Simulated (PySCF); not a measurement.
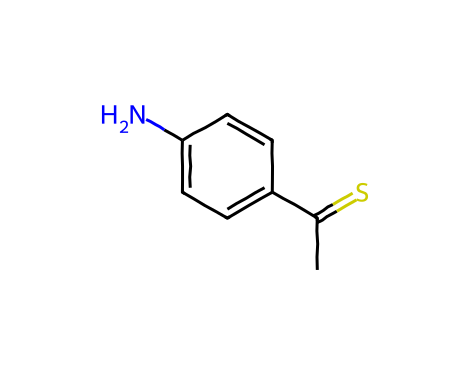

2D structure.

**Transcribe the drawing into SMILES.**

CC(=S)c1ccc(N)cc1

**Give the formula, hydrogens included.**

C8H9NS.

More results for the same structure follow; atom numbers are the same in all pictures, views and colours differ. Computed geometry: PBE0-D3(BJ)/def2-SVP optimisation. No frequency run is at hand to confirm it as a minimum.

### Shape

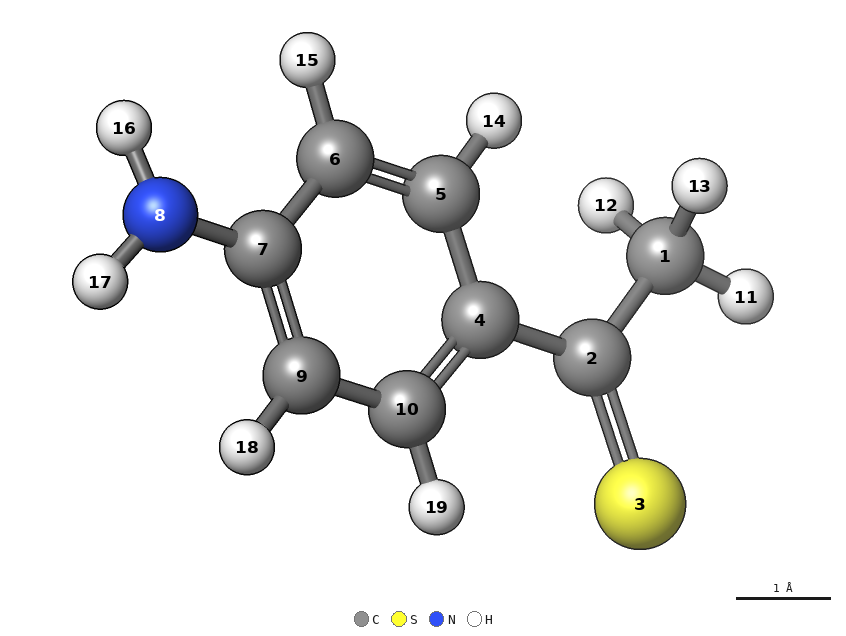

Numbered structure. No frequency run is at hand to confirm it as a minimum.

List the bonds and their lengths. Leave out bonds to hydrogen.

| bond | length (Å) | order |
| --- | --- | --- |
| C1–C2 | 1.503 | single |
| C2–S3 | 1.645 | double |
| C2–C4 | 1.465 | single |
| C4–C5 | 1.409 | aromatic |
| C4–C10 | 1.410 | aromatic |
| C5–C6 | 1.384 | aromatic |
| C6–C7 | 1.408 | aromatic |
| C7–N8 | 1.364 | single |
| C7–C9 | 1.412 | aromatic |
| C9–C10 | 1.379 | aromatic |

### Electronic properties

No frequency run is at hand to confirm it as a minimum. Method: PBE0/pcSseg-1 in benzene (IEF-PCM) (PySCF 2.14.0).

What does the calculation give?

- dipole moment: 7.32 D
- HOMO energy (Kohn–Sham orbital): −6.08 eV
- LUMO energy (Kohn–Sham orbital): −2.12 eV
- HOMO–LUMO gap: 3.96 eV

### Ring current

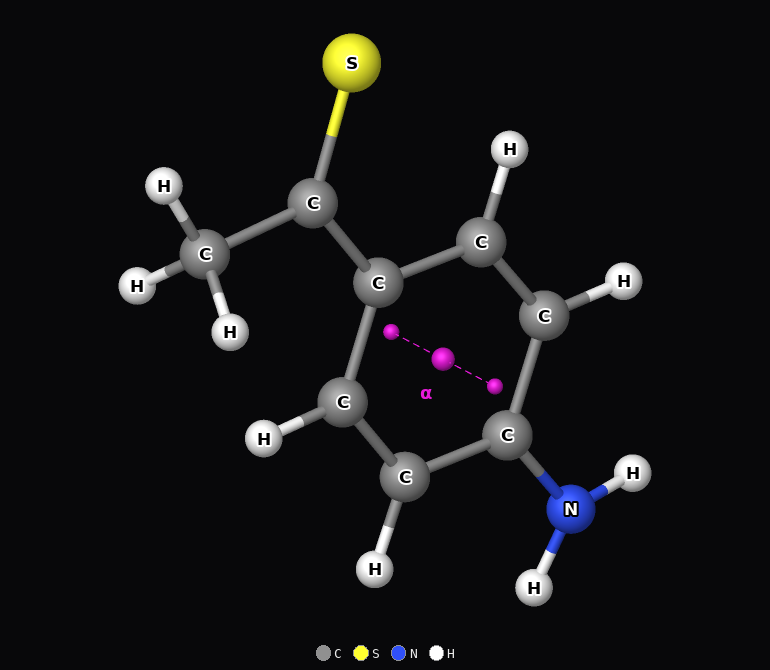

The small points mark where nucleus-independent chemical shifts (NICS) were computed: at the centre of each lettered ring and 1 Å above and below it. No frequency run is at hand to confirm it as a minimum. Properties computed with GIAO PBE0/pcSseg-1 NMR shielding, non-relativistic, IEF-PCM tetrahydrofuran (PySCF 2.14.0).

Give NICS(0), NICS(1) and the out-of-plane component NICS(1)zz for each ring (means of the two sides).

| ring | members | NICS(0) | NICS(1) | NICS(1)zz |
| --- | --- | --- | --- | --- |
| α | C6 | −5.8 | −8.7 | −18.8 |

Values in ppm.

**What do the values say about the ring currents?**

Ring α: diatropic, as in an aromatic ring. NICS is one index among several.

### Charges

The questions are on ESP-fitted charges. No frequency run is at hand to confirm it as a minimum. Properties computed with PBE0/pcSseg-1 in benzene (IEF-PCM) (PySCF 2.14.0).

**Which atom carries the highest charge (most positive or least negative)?**

C7 (0.41 e).

**And the lowest?**

N8 (−0.81 e).

List the ESP-fitted charges.

| atom | value (e) |
| --- | --- |
| C1 | −0.31 |
| C2 | 0.13 |
| S3 | −0.32 |
| C4 | 0.05 |
| C5 | −0.11 |
| C6 | −0.37 |
| C7 | 0.41 |
| N8 | −0.81 |
| C9 | −0.30 |
| C10 | −0.15 |
| H11 | 0.08 |
| H12 | 0.12 |
| H13 | 0.13 |
| H14 | 0.14 |
| H15 | 0.20 |
| H16 | 0.39 |
| H17 | 0.38 |
| H18 | 0.19 |
| H19 | 0.13 |

Wall times with 19 atoms in the input: PBE0/pcSseg-1 NMR shielding (2 runs), 39 to 42 s each; PBE0-D3(BJ)/def2-SVP geometry optimisation, 2.1 min. They ran on one thread of Arm Neoverse V2. Each time covers all that its run computed. The hosts were shared with other jobs.
